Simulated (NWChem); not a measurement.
# One shape, several levels: C3H9BO (SMILES CCB(C)O)

Aim: a comparison of 3 runs (HF/STO-3G, HF/3-21G, B3LYP/6-31G*) of C3H9BO. 

Program for the calculation: NWChem 7.3.0.

**1. The system as given**

C3H9BO has 14 atoms, charge 0, and is taken as a singlet. SMILES: `CCB(C)O`. Geometry: relaxed at PBE0-D4/def2-TZVP. This is one conformer, not always the lowest.

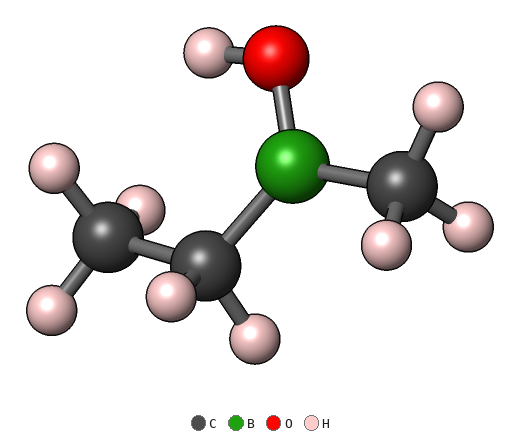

The structure, seen from a chosen angle (carbon dark grey, boron green, oxygen red, hydrogen pink).

**2. Energy and forces at HF/STO-3G (run 1)**

calc.nw

```
start calc
title "C3H9BO"
memory stack 880 mb heap 220 mb global 1100 mb

geometry units angstrom noautosym nocenter noautoz
  C    -0.541800    1.736200   -0.702700
  C     0.115900    0.798000    0.301100
  B     0.084800   -0.744100   -0.042000
  C     0.626900   -1.828500    0.954500
  O    -0.436800   -1.190400   -1.219000
  H    -0.069800    1.668500   -1.688800
  H    -0.474800    2.782400   -0.396100
  H    -1.605900    1.510800   -0.828900
  H     1.168600    1.077800    0.443900
  H    -0.328900    0.932900    1.295600
  H     0.823000   -2.786600    0.469400
  H    -0.126500   -2.006400    1.732100
  H     1.529100   -1.501600    1.478600
  H    -0.776800   -0.478300   -1.768900
end

basis spherical bse
  * library STO-3G
end

scf
  thresh 1e-08
  maxiter 80
  print low
end

task scf gradient
```

Command:

```bash
$ nwchem calc.nw > calc.out
```

The program printed:

```text
[...]
  functions       =    34
[...]
  wavefunction    = RHF
[...]
         Total SCF energy =   -215.751849597147
      One-electron energy =   -629.561793896638
      Two-electron energy =    244.636058935830
 Nuclear repulsion energy =    169.173885363661
        Time for solution =      3.0s
[...]
                         RHF ENERGY GRADIENTS
    atom               coordinates                        gradient
                 x          y          z           x          y          z
   1 C      -1.023854   3.280942  -1.327910    0.010496  -0.014703   0.016534
   2 C       0.219019   1.508001   0.568996   -0.016261  -0.000122  -0.028206
   3 B       0.160249  -1.406145  -0.079368    0.015079   0.006462   0.034263
   4 C       1.184669  -3.455364   1.803743   -0.002539   0.009648  -0.016258
   5 O      -0.825432  -2.249530  -2.303576   -0.018243   0.019004  -0.034137
   6 H      -0.131903   3.153008  -3.191369    0.002734   0.000639  -0.006575
   7 H      -0.897242   5.257974  -0.748520   -0.000920   0.005725  -0.001062
   8 H      -3.034711   2.854998  -1.566394   -0.006821  -0.000440  -0.001063
   9 H       2.208334   2.036747   0.838849    0.008202  -0.000116   0.004181
  10 H      -0.621531   1.762925   2.448329   -0.000271  -0.000757   0.009147
  11 H       1.555244  -5.265910   0.887037    0.000265  -0.006896  -0.003028
[...]
```

It took 4.2 s on 1 thread of Intel Xeon Platinum 8488C (Sapphire Rapids), shared host; peak memory 0.1 GiB.

**3. Energy and forces at HF/3-21G (run 2)**

calc.xyz

```xyz
14

C     -0.541800     1.736200    -0.702700
C      0.115900     0.798000     0.301100
B      0.084800    -0.744100    -0.042000
C      0.626900    -1.828500     0.954500
O     -0.436800    -1.190400    -1.219000
H     -0.069800     1.668500    -1.688800
H     -0.474800     2.782400    -0.396100
H     -1.605900     1.510800    -0.828900
H      1.168600     1.077800     0.443900
H     -0.328900     0.932900     1.295600
H      0.823000    -2.786600     0.469400
H     -0.126500    -2.006400     1.732100
H      1.529100    -1.501600     1.478600
H     -0.776800    -0.478300    -1.768900
```

run.py

```python
from ase.io import read
from ase.calculators.nwchem import NWChem

molecule = read('calc.xyz')

calc = NWChem(
    label='calc',
    theory='scf',
    memory='2200 mb',
    basis='3-21G',
    basispar='spherical bse',
    scf={'nopen': '0', 'rhf': None, 'thresh': '1e-08', 'maxiter': '80'},
)
molecule.calc = calc

forces = molecule.get_forces()
print("Total energy (eV):", round(molecule.get_potential_energy(), 6))
print("forces (eV/A):")
for s, f in zip(molecule.symbols, forces):
    print(f"{s:2s} {f[0]:10.5f} {f[1]:10.5f} {f[2]:10.5f}")
print("dipole (e A):", molecule.get_dipole_moment().round(4))
```

Command:

```bash
$ export ASE_NWCHEM_COMMAND="nwchem PREFIX.nwi > PREFIX.nwo"
$ python run.py
```

The program printed:

```text
Total energy (eV): -5911.997503
forces (eV/A):
C    -0.41297    0.58199   -0.63100
C     0.50476    0.02047    0.91012
B     0.40510   -0.18877    0.68386
C     0.14892   -0.22646    0.42742
O    -0.35589    0.11642   -0.68474
H    -0.08680    0.01008    0.25217
H     0.00843   -0.30354   -0.03111
H     0.25881    0.04479    0.06011
H    -0.21289   -0.00180   -0.10233
H     0.01836    0.01337   -0.24472
H    -0.03944    0.26004    0.07024
H     0.12264   -0.01928   -0.09667
H    -0.12984   -0.10274   -0.09266
H    -0.22929   -0.20461   -0.52070
dipole (e A): [-0.063   0.3872 -0.0229]
```

The calculator wrote calc.nwi:

```
title "calc"

permanent_dir calc

scratch_dir calc

start calc

geometry units angstrom nocenter noautosym noautoz
  C  -5.4179999999999995e-01 1.7362000000000000e+00 -7.0269999999999999e-01
  C  1.1590000000000000e-01 7.9800000000000004e-01 3.0109999999999998e-01
  B  8.4800000000000000e-02 -7.4409999999999998e-01 -4.2000000000000003e-02
  C  6.2690000000000001e-01 -1.8285000000000000e+00 9.5450000000000002e-01
  O  -4.3680000000000002e-01 -1.1903999999999999e+00 -1.2190000000000001e+00
  H  -6.9800000000000001e-02 1.6685000000000001e+00 -1.6888000000000001e+00
  H  -4.7480000000000000e-01 2.7824000000000000e+00 -3.9610000000000001e-01
  H  -1.6059000000000001e+00 1.5107999999999999e+00 -8.2889999999999997e-01
  H  1.1686000000000001e+00 1.0778000000000001e+00 4.4390000000000002e-01
  H  -3.2890000000000003e-01 9.3289999999999995e-01 1.2956000000000001e+00
  H  8.2299999999999995e-01 -2.7866000000000000e+00 4.6939999999999998e-01
  H  -1.2650000000000000e-01 -2.0064000000000002e+00 1.7321000000000000e+00
  H  1.5290999999999999e+00 -1.5016000000000000e+00 1.4785999999999999e+00
  H  -7.7680000000000005e-01 -4.7830000000000000e-01 -1.7688999999999999e+00
end

memory 2200 mb

basis spherical bse noprint
   * library 3-21G
end

scf
  nopen 0
  rhf
  thresh 1e-08
  maxiter 80
end

task scf gradient
```

calc.nwo (excerpt; [...] marks lines left out):

```text
[...]
      One-electron energy =   -629.523589289099
[... 1 line left out ...]
 Nuclear repulsion energy =    169.173885363661
[... 38 lines left out ...]
                       ROHF Final Molecular Orbital Analysis
[... 243 lines left out ...]
     1   1 0 0     -0.119029      0.000000     -3.262423
[...]
  wavefunction    =   RHF
                         RHF ENERGY GRADIENTS
    atom               coordinates                        gradient
                 x          y          z           x          y          z
   1 C      -1.023854   3.280942  -1.327910    0.008031  -0.011318   0.012271
   2 C       0.219019   1.508001   0.568996   -0.009816  -0.000398  -0.017699
   3 B       0.160249  -1.406145  -0.079368   -0.007878   0.003671  -0.013299
[... 10 lines of this table left out ...]
  14 H      -1.467939  -0.903856  -3.342736    0.004459   0.003979   0.010126
[...]
```

Wall time 6 s (1 thread of Intel Xeon Platinum 8488C (Sapphire Rapids), shared host); peak memory 0.1 GiB.

**4. Energy and gradient at B3LYP/6-31G(d) (Cartesian functions) (run 3)**

m1.nw

```
echo
start m1
title "C3H9BO B3LYP"
memory total 2200 mb

geometry noautosym nocenter noautoz
   C    -0.541800    1.736200   -0.702700
   C     0.115900    0.798000    0.301100
   B     0.084800   -0.744100   -0.042000
   C     0.626900   -1.828500    0.954500
   O    -0.436800   -1.190400   -1.219000
   H    -0.069800    1.668500   -1.688800
   H    -0.474800    2.782400   -0.396100
   H    -1.605900    1.510800   -0.828900
   H     1.168600    1.077800    0.443900
   H    -0.328900    0.932900    1.295600
   H     0.823000   -2.786600    0.469400
   H    -0.126500   -2.006400    1.732100
   H     1.529100   -1.501600    1.478600
   H    -0.776800   -0.478300   -1.768900
end

basis cartesian
   * library 6-31G*
end

dft
   xc b3lyp
   grid fine
   convergence energy 1e-08
   maxiter 100
   mulliken
end

task dft gradient
```

Command:

```bash
$ nwchem m1.nw > m1.out
```

The program printed (excerpt; [...] marks lines left out):

```text
[...]
          Wavefunction type:  closed shell.
          No. of atoms     :    14
          No. of electrons :    40
[...]
          Charge           :     0
          Spin multiplicity:     1
[...]
          AO basis - number of functions:    93
[...]
              XC Information
              --------------
                         B3LYP Method XC Potential
                     Hartree-Fock (Exact) Exchange  0.200
                        Slater Exchange Functional  0.800 local
                    Becke 1988 Exchange Functional  0.720 non-local
              Lee-Yang-Parr Correlation Functional  0.810
                  VWN I RPA Correlation Functional  0.190 local
[...]
 d= 0,ls=0.0,diis     1   -219.8034736456 -3.89D+02  1.13D-02  7.32D-01     4.3
[...]
 d= 0,ls=0.0,diis     8   -219.8798205695  1.22D-09  2.93D-06  1.54D-07    22.6
         Total DFT energy =     -219.879820569509
      One electron energy =     -631.843909905399
           Coulomb energy =      275.170033278354
    Exchange-Corr. energy =      -32.379829306125
 Nuclear repulsion energy =      169.173885363661
[...]
      Total Density - Mulliken Population Analysis
     ---------------------------------------------
[...]
  wavefunction    = closed shell
                         DFT ENERGY GRADIENTS
    atom               coordinates                        gradient
                 x          y          z           x          y          z
   1 C      -1.023854   3.280942  -1.327910    0.001592  -0.003042   0.002006
   2 C       0.219019   1.508001   0.568996   -0.002151   0.000865  -0.003656
   3 B       0.160249  -1.406145  -0.079368    0.000150  -0.000776   0.001241
   4 C       1.184669  -3.455364   1.803743   -0.000073   0.001379  -0.001253
   5 O      -0.825432  -2.249530  -2.303576   -0.000809   0.008719   0.000006
   6 H      -0.131903   3.153008  -3.191369   -0.000867   0.000047   0.002267
   7 H      -0.897242   5.257974  -0.748520    0.000026  -0.002529  -0.000445
   8 H      -3.034711   2.854998  -1.566394    0.002278   0.000308   0.000459
   9 H       2.208334   2.036747   0.838849   -0.002050  -0.001046  -0.000209
  10 H      -0.621531   1.762925   2.448329    0.001062  -0.000773  -0.001952
  11 H       1.555244  -5.265910   0.887037   -0.000661   0.002107   0.000760
[...]
```

Wall time 29 s (1 thread of Intel Xeon Platinum 8488C (Sapphire Rapids), shared host); peak memory 0.13 GiB.

**5. Overview of the runs**

| run | level | Cartesian functions | iteration cap | energy (Eh) | largest force (eV/Å) | wall time |
| --- | --- | --- | --- | --- | --- | --- |
| 1 | HF/STO-3G | no | 80 | -215.751850 | 2.217 | 4.2 s |
| 2 | HF/3-21G | no | 80 | -217.261903 | 1.041 | 6 s |
| 3 | B3LYP/6-31G* (Cartesian functions) | yes | 100 | -219.879821 | 0.450 | 29 s |

**6. What came out**

```
                       quantity          value
            run 3: total energy  -219.87982 Eh
           run 3: dipole moment         1.47 D
             run 3: HOMO energy       -7.62 eV
             run 3: LUMO energy        0.95 eV
           run 3: HOMO–LUMO gap        8.57 eV
run 3: largest force on an atom     0.450 eV/Å
```

**Reading.** In run 1 the basis is minimal, so the values are rough. All runs together took 39 s, the longest 29 s.
